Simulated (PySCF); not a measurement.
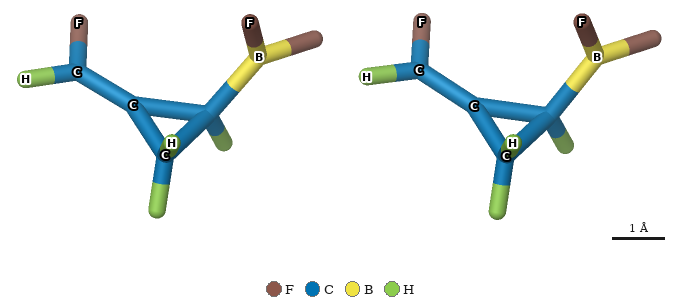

Two geometries of C4H4BF3, drawn at one scale. One is the start of a relaxation, the other its converged end. Style: stick. Shown at a tilt.

Level of theory: PBE0-D3(BJ)/def2-SVP geometry optimisation, gas phase in PySCF. 

### Which of the two is the end point?

The right one is the relaxed one. The start comes from GFN2-xTB. After 13 geometry steps the energy has fallen by 0.043 eV. Largest force component: 1 eV/Å at the start, 0.018 eV/Å at the end. The largest move after the best rigid fit is that of an F atom, 0.16 Å. Largest moves by element: F 0.16 Å, H 0.08 Å, C 0.05 Å, B 0.04 Å. Among the contacts that change: C–F 1.349 → 1.332 Å, C–H 1.080 → 1.095 Å, C–C 1.305 → 1.317 Å, C–C 1.486 → 1.476 Å. Among the angles between lasting bonds that change: C–C–B 119.7° → 116.6°, F–B–F 114.4° → 116.9°.

The PBE0-D3(BJ)/def2-SVP geometry optimisation behind this (12 atoms in its input) took 2.3 min of wall time on one thread (processor not recorded).
